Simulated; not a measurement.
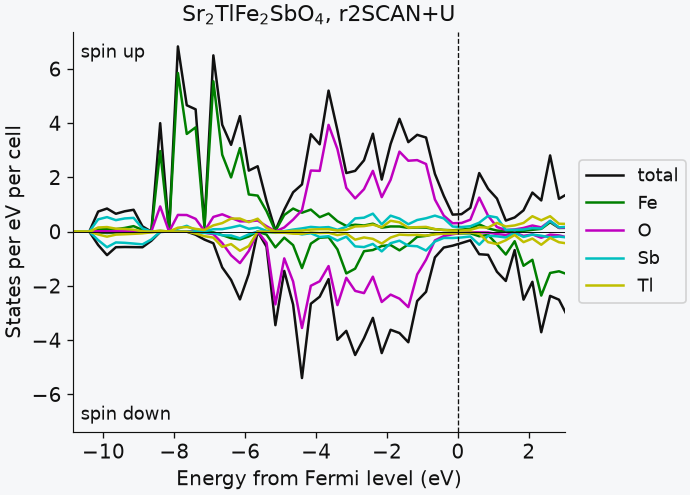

Density of states. Energies are counted from the Fermi level. The partial curves are projected on Löwdin-orthogonalised atomic shells. Spin-down states are drawn negative.

Structure: Sr$_{2}$TlFe$_{2}$SbO$_{4}$ (interface cell), 10 atoms in the cell.

DFT with r2SCAN, PAW plane waves, Ueff = 4.87 eV on Fe d, spin-polarised, 5×3×2 k mesh, 500 eV cutoff.

Question: Metal or insulator, and how many states lie at the Fermi level?

Answer: It is a metal. The density of states at the Fermi level is about 1.1 per eV and cell (mean within 0.25 eV), or 0.11 per atom.

Question: What carries the states at the Fermi level?

Answer: By projected weight, the states within 0.3 eV of the Fermi level are Sb (40 %), O (35 %) and Fe (10 %).

Question: What do the unequal spin channels mean for the moment?

Answer: The two spin channels differ: the cell has a net moment of 7.0 μB, with spin up in the majority.

Spin-orbit coupling is left out, which matters for Tl.

Run time: the run behind this (10 atoms in its input) needed 2.6 min of wall time on 2 threads (processor not recorded). The program was a development build.
